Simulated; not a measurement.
**Geometry relaxation, with input and output: ZrNbN3 (part 1 of 2)**

- system: ZrNbN3 (10 atoms in the cell)
- method: DFT, r2SCAN+rVV10, plane waves, PAW, no spin polarisation

The structure was built on a prototype by a generator; it need not be a known phase. The geometry comes from this level: PBEsol. Figures and captions count atoms from 1; the log counts them from 0 in places.

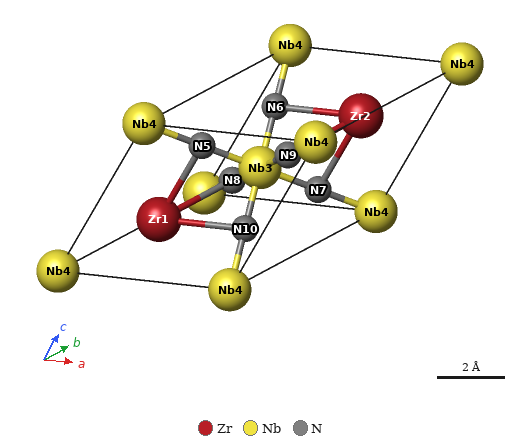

**Figure 1.** The starting structure (ball-and-stick view of the cell of the calculation, seen at an oblique angle; atoms are numbered from 1 in the order of the input). An atom can appear more than once, as a periodic image.

The input:
```yaml
crystal:
  lattice:
    - [0.0, 3.9552632644, 3.9552632644]
    - [3.9552632644, 0.0, 3.9552632644]
    - [3.9552632644, 3.9552632644, 0.0]
  atoms:
    - { symbol: Zr, position: [0.25, 0.25, 0.25] }
    - { symbol: Zr, position: [0.75, 0.75, 0.75] }
    - { symbol: Nb, position: [0.5, 0.5, 0.5] }
    - { symbol: Nb, position: [0.0, 0.0, 0.0] }
    - { symbol: "N", position: [0.2500001036, 0.2500001036, 0.7499998964] }
    - { symbol: "N", position: [0.2500001036, 0.7499998964, 0.7499998964] }
    - { symbol: "N", position: [0.7499998964, 0.7499998964, 0.2500001036] }
    - { symbol: "N", position: [0.2500001036, 0.7499998964, 0.2500001036] }
    - { symbol: "N", position: [0.7499998964, 0.2500001036, 0.7499998964] }
    - { symbol: "N", position: [0.7499998964, 0.2500001036, 0.2500001036] }
kpoints:
  mp_grid: { grid: [6, 6, 6] }
hamiltonian:
  xc: r2scan
  dispersion: rvv10
scf:
  occupations: { method: fermi_dirac, width: 0.03 }
relax:
  f_tol: 0.01
  cell: {}
  max_steps: 120
output:
  write_density: true
  write_potential: true
  elf: true
  volumetric_format: npy
```

Run on 4 threads of Arm Neoverse V1, 24 GiB of memory available, shared host.

Command:
```bash
dft run input.yaml --threads 4 --pin off --max-ram 4608MiB --backend cpu --events-out ev --progress --plain --runs-dir out
```

Log:
```
Warning: the atoms were moved onto the symmetric positions of the space group found under crystal.symmetry.tolerance 1.0e-5 (fractional; no operation is sought that the atoms, as they stand in a round, miss by more than twice it, and no atom is moved by as much as it), and the run uses the moved positions. Before a round's move an operation carried an atom to 1.64e-6 Å from where it should land, the largest such distance. Atom 4 (counting from 0) moved farthest, by 8.20e-7 Å; the longest move in fractions of the cell, of whichever atom, is 0.01 of the tolerance, in 1 round. To run the atoms as typed, lower crystal.symmetry.tolerance until the operations that they miss are no longer found, or set crystal.symmetry.detect: false (a key that needs symmetry detection or time reversal refuses this as the deck is read). The positions used, in the order of the run's atom list: position: [0.25, 0.25, 0.25]; position: [0.75, 0.75, 0.75]; position: [0.5, 0.5, 0.5]; position: [0.0, 0.0, 0.0]; position: [0.24999999999999997, 0.24999999999999997, 0.75]; position: [0.24999999999999997, 0.75, 0.75]; position: [0.75, 0.75, 0.24999999999999997]; position: [0.24999999999999997, 0.75, 0.24999999999999997]; position: [0.75, 0.24999999999999997, 0.75]; position: [0.75, 0.24999999999999997, 0.24999999999999997];
Engine: dft, aarch64-unknown-linux-gnu
Pseudopotentials: kind: paw
Pseudopotential: Zr, paw, valence charge 12, recommended cutoff 500 eV (meta_gga), Zr.paw
Pseudopotential: Nb, paw, valence charge 13, recommended cutoff 500 eV (meta_gga), Nb.paw
Pseudopotential: N, paw, valence charge 5, recommended cutoff 500 eV (meta_gga), N.paw
Functional definition: r2SCAN+rVV10
  parameter k0 = 0.174
  parameter k1 = 0.065
  parameter a1 = 4.9479
  exchange = r2scan_x(k0 = k0, k1 = k1, a1 = a1)
  correlation = r2scan_c + rvv10(11.95, 0.0093)
Crystal: 10 atoms, lattice volume = 123.753 Å³
Basis set: ecut = 500 eV, 3143 PW (Γ), exchange–correlation on 192×192×192 points (64 copies of the dense FFT grid, shifted against one another)
Bands: 50, of which v1, the nominal top of the filled ones, is band 40 counted from 1 (39 counted from 0)
Symmetry: 96 space group operations
Space group: Pm-3m (ITA 221), of the structure as read, at distance tolerance 5.0e-5 Å
k-points: 16 of 216
Non-local potential: Zr, projectors of the file, l = 0: 3, l = 1: 2, l = 2: 2, l = 3: 2
Non-local potential: Nb, projectors of the file, l = 0: 3, l = 1: 2, l = 2: 2, l = 3: 1
Non-local potential: N, projectors of the file, l = 0: 2, l = 1: 2, l = 2: 1
PAW form: soft (Blöchl's): semilocal exchange-correlation on the pseudo side does not see the compensation charge
rVV10 density: all electrons in the spheres
PAW frozen core: Zr, regenerated for the run's functional (the file was generated under x = pbe(κ = 0.804, μ = 0.2195149727645171), c = pbe(β = 0.06672455060314922))
PAW frozen core: Nb, regenerated for the run's functional (the file was generated under x = pbe(κ = 0.804, μ = 0.2195149727645171), c = pbe(β = 0.06672455060314922))
PAW frozen core: N, regenerated for the run's functional (the file was generated under x = pbe(κ = 0.804, μ = 0.2195149727645171), c = pbe(β = 0.06672455060314922))
PAW one-centre angular grid: Zr, 590 points (default); XC on 160 Gauss nodes
PAW one-centre angular grid: Nb, 590 points (default); XC on 160 Gauss nodes
PAW one-centre angular grid: N, 302 points (default); XC on 160 Gauss nodes
Initial density: superposition of atomic densities (neutral atoms: chi_scale 0, normalization atom), corrected by the library's trained network
Initial wavefunctions: pseudopotential atomic-orbital guess
Functional: x = r2scan, c = r2scan + rvv10(b = 11.95, C = 0.0093); τ floored in thin density (d = 2e-4 eV/Å³)
SCF iter   1: F=—  HF=-19824.241729 eV  |F-HF|=—  |Δ(HF+E_count)|=         —  Δρ=2.53e-2  dr2=1.45e0  dr2_τ=9.78e-1  ethr=1.77e-3  ⟨swp⟩=5.6  Hψ=2822  notcnv=0  defer=1
preconditioner: auto → Resta (q_TF=auto, 2.537 Å⁻¹)  ε∞=8.7  [insulator: Δε(μ)=0.151 eV  Ē_g=8.352 eV  σ=0.030 eV  W_gap=0.50  n_scr=26 (ndim 8)  ℏωp=23.1 eV  f_vac=0.000  D(μ)=1.16/eV (n_scr^D=0)  ε∞_Penn≈8.7]
SCF iter   2: F=—  HF=-19824.152522 eV  |F-HF|=—  |Δ(HF+E_count)|=   8.92e-2  Δρ=1.17e-2  dr2=8.13e-2  dr2_τ=8.31e-2  ethr=1.77e-3  ⟨swp⟩=2.0  Hψ=1277  notcnv=0  defer=65
preconditioner: auto → Kerker (q_TF=auto, 2.537 Å⁻¹)  [metal: Δε(μ)=0.055 eV  Ē_g=7.944 eV  σ=0.030 eV  W_gap=0.37  n_scr=26 (ndim 8)  ℏωp=23.1 eV  f_vac=0.000  D(μ)=1.54/eV (n_scr^D=8)]
SCF iter   3: F=—  HF=-19824.149859 eV  |F-HF|=—  |Δ(HF+E_count)|=   2.66e-3  Δρ=5.09e-3  dr2=2.42e-2  dr2_τ=1.38e-3  ethr=1.02e-4  ⟨swp⟩=2.0  Hψ=1211  notcnv=0  defer=65
SCF iter   4: F=—  HF=-19824.147837 eV  |F-HF|=—  |Δ(HF+E_count)|=   2.02e-3  Δρ=1.81e-3  dr2=1.85e-3  dr2_τ=2.88e-4  ethr=3.03e-5  ⟨swp⟩=2.2  Hψ=1106  notcnv=0  defer=65
SCF iter   5: F=—  HF=-19824.147842 eV  |F-HF|=—  |Δ(HF+E_count)|=   4.81e-6  Δρ=3.64e-4  dr2=1.39e-4  dr2_τ=8.94e-6  ethr=2.32e-6  ⟨swp⟩=2.1  Hψ=1089  notcnv=0  defer=65
SCF iter   6: F=—  HF=-19824.147857 eV  |F-HF|=—  |Δ(HF+E_count)|=   1.49e-5  Δρ=7.91e-5  dr2=5.16e-6  dr2_τ=9.08e-7  ethr=1.74e-7  ⟨swp⟩=2.4  Hψ=1221  notcnv=0  defer=65
SCF iter   7: F=—  HF=-19824.148001 eV  |F-HF|=—  |Δ(HF+E_count)|=   1.45e-4  Δρ=1.89e-5  dr2=4.27e-7  dr2_τ=2.01e-8  ethr=6.45e-9  ⟨swp⟩=2.5  Hψ=1346  notcnv=0  defer=65
SCF iter   8: F=-19824.148001 eV  HF=-19824.148001 eV  |F-HF|=2.76e-9  |Δ(HF+E_count)|=   5.51e-9  Δρ=2.53e-6  dr2=8.18e-9  dr2_τ=6.01e-10  ethr=1.25e-10  ⟨swp⟩=8.6  Hψ=4824  notcnv=0
SCF 1 converged in 8 iterations: F = -19824.148001 eV  dr2 = 8.18e-9
  greatest PAW one-centre occupation: 1.001 electrons in one spin orbital (limit 2), on the Nb atom at site 3 (counted from 0), in its partial waves of l = 0
relax step   1: F+E_penalty+E_count = -19824.14800117 eV  Δ(F+E_penalty+E_count) = +0.000e0 eV  max|allowed force component| = 4.941e-28 eV/Å  Δτ_max = 0.0000 Å  P = +2.168 GPa  Ω = 123.753 Å³  (8 SCF iters, dr2 threshold 1.00e-7 eV, accepted)
Crystal: 10 atoms, lattice volume = 125.271 Å³
rVV10 density: all electrons in the spheres
Initial density: handed on by an earlier stage of this run
Initial wavefunctions: those handed on with the density
iter 1 solved again at ethr=1.86e-5 eV; its pass at ethr=3.10e-3 eV (dr2=1.49e-2 eV) is discarded
SCF iter   1: F=—  HF=-19824.141655 eV  |F-HF|=—  |Δ(HF+E_count)|=         —  Δρ=2.77e-3  dr2=1.43e-2  dr2_τ=1.28e-2  ethr=1.86e-5  ⟨swp⟩=2.6  Hψ=3607  notcnv=0
preconditioner: auto → Kerker (q_TF=auto, 2.532 Å⁻¹)  [metal: Δε(μ)=0.131 eV  Ē_g=7.859 eV  σ=0.030 eV  W_gap=0.50  n_scr=26 (ndim 8)  ℏωp=23.0 eV  f_vac=0.000  D(μ)=1.61/eV (n_scr^D=8)]
SCF iter   2: F=—  HF=-19824.153259 eV  |F-HF|=—  |Δ(HF+E_count)|=   1.16e-2  Δρ=7.30e-4  dr2=4.37e-4  dr2_τ=5.56e-4  ethr=1.79e-5  ⟨swp⟩=2.6  Hψ=1467  notcnv=0
preconditioner: auto → Resta (q_TF=auto, 2.532 Å⁻¹)  ε∞=9.5  [insulator: Δε(μ)=0.119 eV  Ē_g=7.892 eV  σ=0.030 eV  W_gap=0.53  n_scr=26 (ndim 8)  ℏωp=23.0 eV  f_vac=0.000  D(μ)=1.70/eV (n_scr^D=8)  ε∞_Penn≈9.5]
SCF iter   3: F=—  HF=-19824.153554 eV  |F-HF|=—  |Δ(HF+E_count)|=   2.96e-4  Δρ=4.13e-4  dr2=1.45e-4  dr2_τ=1.36e-5  ethr=5.46e-7  ⟨swp⟩=2.6  Hψ=1359  notcnv=0
SCF iter   4: F=—  HF=-19824.153568 eV  |F-HF|=—  |Δ(HF+E_count)|=   1.40e-5  Δρ=8.39e-5  dr2=4.45e-6  dr2_τ=2.27e-6  ethr=1.81e-7  ⟨swp⟩=2.0  Hψ=1187  notcnv=0
SCF iter   5: F=-19824.153570 eV  HF=-19824.153570 eV  |F-HF|=3.14e-7  |Δ(HF+E_count)|=   1.51e-6  Δρ=2.67e-5  dr2=9.38e-7  dr2_τ=8.76e-8  ethr=1.25e-9  ⟨swp⟩=9.4  Hψ=5324  notcnv=0
SCF 2 converged in 5 iterations: F = -19824.153570 eV  dr2 = 9.38e-7
relax step   2: F+E_penalty+E_count = -19824.15356955 eV  Δ(F+E_penalty+E_count) = -5.568e-3 eV  max|allowed force component| = 2.380e-28 eV/Å  Δτ_max = 0.0000 Å  P = -0.804 GPa  Ω = 125.271 Å³  energy of the carried Pulay correction = -7.516e-4 eV  (5 SCF iters, dr2 threshold 1.00e-6 eV, accepted)
Crystal: 10 atoms, lattice volume = 124.857 Å³
rVV10 density: all electrons in the spheres
iter 1 solved again at ethr=1.30e-6 eV; its pass at ethr=3.10e-3 eV (dr2=1.04e-3 eV) is discarded
SCF iter   1: F=—  HF=-19824.153804 eV  |F-HF|=—  |Δ(HF+E_count)|=         —  Δρ=7.32e-4  dr2=9.80e-4  dr2_τ=9.31e-4  ethr=1.30e-6  ⟨swp⟩=2.4  Hψ=3457  notcnv=0
preconditioner: auto → Resta (q_TF=auto, 2.533 Å⁻¹)  ε∞=9.5  [insulator: Δε(μ)=0.111 eV  Ē_g=7.918 eV  σ=0.030 eV  W_gap=0.50  n_scr=26 (ndim 8)  ℏωp=23.0 eV  f_vac=0.000  D(μ)=1.71/eV (n_scr^D=8)  ε∞_Penn≈9.5]
SCF iter   2: F=—  HF=-19824.154823 eV  |F-HF|=—  |Δ(HF+E_count)|=   1.02e-3  Δρ=2.17e-4  dr2=4.77e-5  dr2_τ=4.97e-5  ethr=1.22e-6  ⟨swp⟩=2.1  Hψ=1148  notcnv=0
SCF iter   3: F=—  HF=-19824.154830 eV  |F-HF|=—  |Δ(HF+E_count)|=   6.88e-6  Δρ=1.22e-4  dr2=1.28e-5  dr2_τ=1.19e-6  ethr=5.97e-8  ⟨swp⟩=2.1  Hψ=1116  notcnv=0
SCF iter   4: F=—  HF=-19824.154831 eV  |F-HF|=—  |Δ(HF+E_count)|=   6.79e-7  Δρ=4.31e-5  dr2=1.98e-6  dr2_τ=5.52e-7  ethr=1.60e-8  ⟨swp⟩=2.0  Hψ=1187  notcnv=0
SCF iter   5: F=-19824.154830 eV  HF=-19824.154830 eV  |F-HF|=4.71e-8  |Δ(HF+E_count)|=   1.64e-7  Δρ=1.24e-5  dr2=1.20e-7  dr2_τ=9.13e-9  ethr=1.25e-9  ⟨swp⟩=8.8  Hψ=5099  notcnv=0
SCF 3 converged in 5 iterations: F = -19824.154830 eV  dr2 = 1.20e-7
relax step   3: F+E_penalty+E_count = -19824.15483043 eV  Δ(F+E_penalty+E_count) = -1.261e-3 eV  max|allowed force component| = 1.427e-28 eV/Å  Δτ_max = 0.0000 Å  P = -0.010 GPa  Ω = 124.857 Å³  energy of the carried Pulay correction = -5.473e-4 eV  (5 SCF iters, dr2 threshold 1.00e-6 eV, accepted)
rVV10 density: all electrons in the spheres
Initial wavefunctions: pseudopotential atomic-orbital guess (no wavefunctions were taken with the density)
iter 1 solved again at ethr=4.98e-7 eV; its pass at ethr=3.10e-3 eV (dr2=3.98e-4 eV) is discarded
SCF iter   1: F=—  HF=-19824.155328 eV  |F-HF|=—  |Δ(HF+E_count)|=         —  Δρ=3.07e-5  dr2=2.23e-7  dr2_τ=9.29e-7  ethr=4.98e-7  ⟨swp⟩=3.1  Hψ=5007  notcnv=0
eigensolver tolerance schedule: the retry pair's looser diagonalisation over-reported the residual by 1786.68 of it (diagonalisation noise at 0.40 of the residual, at the tolerance the schedule requests for it); recorded, not acted on — ethr = c·dr2/N_el stays at c = 1.0e-1
preconditioner: auto → Resta (q_TF=auto, 2.533 Å⁻¹)  ε∞=9.5  [insulator: Δε(μ)=0.120 eV  Ē_g=7.910 eV  σ=0.030 eV  W_gap=0.54  n_scr=26 (ndim 8)  ℏωp=23.0 eV  f_vac=0.000  D(μ)=1.70/eV (n_scr^D=8)  ε∞_Penn≈9.5]
SCF iter   2: F=—  HF=-19824.155469 eV  |F-HF|=—  |Δ(HF+E_count)|=   1.41e-4  Δρ=1.56e-5  dr2=6.28e-8  dr2_τ=5.21e-8  ethr=2.78e-10  ⟨swp⟩=2.6  Hψ=1348  notcnv=0
SCF iter   3: F=—  HF=-19824.155469 eV  |F-HF|=—  |Δ(HF+E_count)|=   5.59e-8  Δρ=7.23e-6  dr2=1.51e-8  dr2_τ=1.03e-8  ethr=7.84e-11  ⟨swp⟩=2.8  Hψ=1398  notcnv=0
SCF iter   4: F=—  HF=-19824.155469 eV  |F-HF|=—  |Δ(HF+E_count)|=   1.50e-8  Δρ=7.24e-7  dr2=4.46e-10  dr2_τ=1.03e-10  ethr=1.89e-11  ⟨swp⟩=2.3  Hψ=1317  notcnv=0
SCF iter   5: F=-19824.155469 eV  HF=-19824.155469 eV  |F-HF|=7.28e-12  |Δ(HF+E_count)|=  4.29e-10  Δρ=1.89e-7  dr2=2.83e-11  dr2_τ=4.55e-12  ethr=1.00e-12  ⟨swp⟩=6.5  Hψ=3716  notcnv=0
SCF 4 converged in 5 iterations: F = -19824.155469 eV  dr2 = 2.83e-11
relax step   4: F+E_penalty+E_count = -19824.15546896 eV  Δ(F+E_penalty+E_count) = -6.385e-4 eV  max|allowed force component| = 1.020e-28 eV/Å  Δτ_max = 0.0000 Å  P = -0.010 GPa  Ω = 124.857 Å³  stress off target by 9.87e-3 GPa  SCF on the basis re-selected at this cell (its energy is not comparable with the rows above)  (5 SCF iters)
```

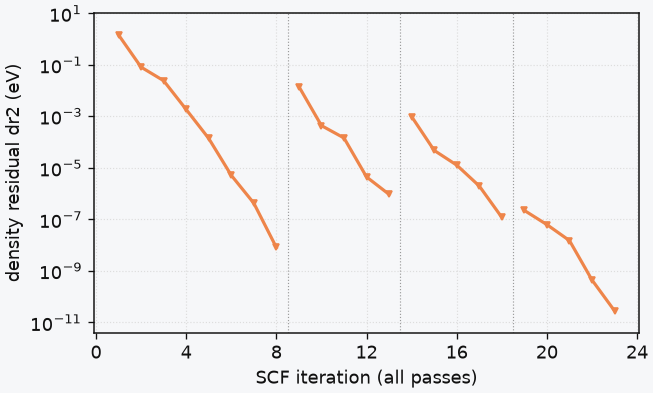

**Figure 2.** Convergence of the self-consistent field: density residual dr2 against the SCF iteration. The dotted lines part the SCF passes of the relaxation: geometry steps, rejected trials and re-solves on a re-selected basis. The passes take 8, 5, 5 and 5 iterations.

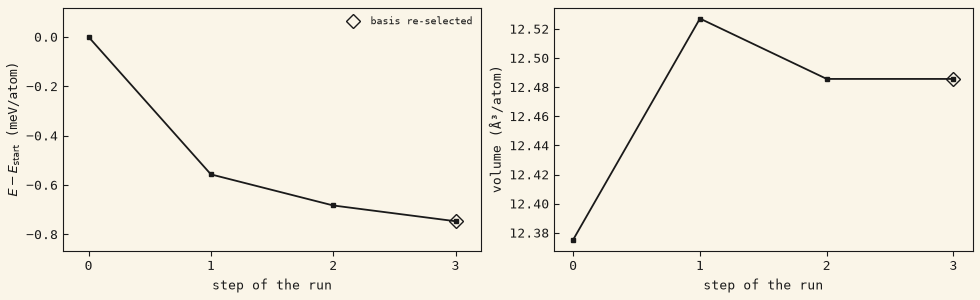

**Figure 3.** Progress of the relaxation, step by step (the first geometry is step 0 here and step 1 in the log). No atom moves by more than 0.005 Å relative to the cell. The volume changes by +0.9 %, with a = b = c 5.594 → 5.610 Å (+0.3 %). Among the contacts that change: Zr1–N10 2.797 → 2.805 Å, Nb3–N10 1.978 → 1.983 Å. The space group stays Pm-3m (No. 221). The energy falls by 0.7 meV per atom in 2 geometry steps. All forces vanish by symmetry, so only the cell relaxes. The pressure goes from 2.17 to −0.01 GPa. A last SCF at the same geometry on a re-selected plane-wave basis shifts the energy by −0.1 meV per atom. (Atoms are counted from 1 in the order of the input.)

```
basis re-selected at this cell: Δ(F+E_penalty+E_count) = -6.385e-4 eV, ΔP = -0.000 GPa vs the last step (what re-selecting the basis moved, of the pressure what is left beyond the Pulay correction that the steps carried, after the strain that the cell walked since its last selection, with what the two solves' SCF thresholds leave and, on support functions, any second-order correction that the steps lacked; it is no measure of the basis error at this ecutwfc). This SCF's stress stands 9.87e-3 GPa from its target on what of the cell is left free (relax.cell.stress_tol is 5.00e-2 GPa) and its largest allowed force component is 1.02e-28 eV/Å (relax.f_tol is 1.00e-2 eV/Å): within both
SCF converged after 5 iterations
Free energy (F): -19824.155469 eV
Harris-Foulkes:  -19824.155469 eV  (|F-HF|=7.28e-12)
Internal energy: -19824.150886 eV  (E = F + TS)
E sigma→0 (E₀):  -19824.153177 eV
Entropy (-TS):   -0.004583 eV (-0.458 meV/atom)
Fermi energy:    13.564170 eV
--- Per-component energies (eV) ---
  E_band       = -392.923604
  E_kinetic    = 2229.776744
  E_local      = -3925.124070  (includes V_loc(G=0)·N_el)
  E_nonlocal   = 655.180047
  E_hartree    = 1225.822718
  E_xc         = -1002.511418
  E_vxc        = -1401.646848  (∫ρ·V_xc dr)
  E_paw        = -12887.983056  (= ΣΔE_a)
  E_vpaw       = -486.065216  (= ΣTr[D̂ρ^β])
  E_aug_tail   = 0.000087  (compensation charges beyond the density's cutoff)
  E_vtau       = 83.310264  (kinetic-family band-sum trace: ∫τ·v_τ [+ j·A + Jᵃ·Aᵃ] dr)
  E_ewald      = -6118.420206
  E_core_change = -0.891732  (= ΣΔE_core)
  E_smearing   = -0.004583  (= −TS)
  E_closure    = 0.000000  (closes the sum)
  Σ components = -19824.155469   (vs F -19824.155469, Δ=0.00e0)
--- Forces (eV/Å), atoms counted from 1 ---
  atom   1  Zr    -0.00000000    -0.00000000    -0.00000000
  atom   2  Zr    -0.00000000     0.00000000     0.00000000
  atom   3  Nb     0.00000000     0.00000000    -0.00000000
  atom   4  Nb     0.00000000    -0.00000000     0.00000000
  atom   5  N     -0.00000000    -0.00000000     0.00000000
  atom   6  N      0.00000000    -0.00000000    -0.00000000
  atom   7  N     -0.00000000    -0.00000000     0.00000000
  atom   8  N      0.00000000     0.00000000     0.00000000
  atom   9  N     -0.00000000     0.00000000    -0.00000000
  atom  10  N      0.00000000     0.00000000     0.00000000
  max |Σ_I F_I| component: 6.15e-29 eV/Å
--- Stress (GPa, compression-positive) ---
       -0.009867      -0.000000      -0.000000
       -0.000000      -0.009867       0.000000
       -0.000000      -0.000000      -0.009867
  P = ⅓ Tr σ = -0.0099 GPa (-0.099 kbar)
--- Band table (eV; the first three rows and the last of 16) ---
```

The r2SCAN+rVV10 relaxation behind this (10 atoms in its input) took 20 s of wall time on 4 threads of Arm Neoverse V1. The machine was shared with other jobs. The program was a development build.
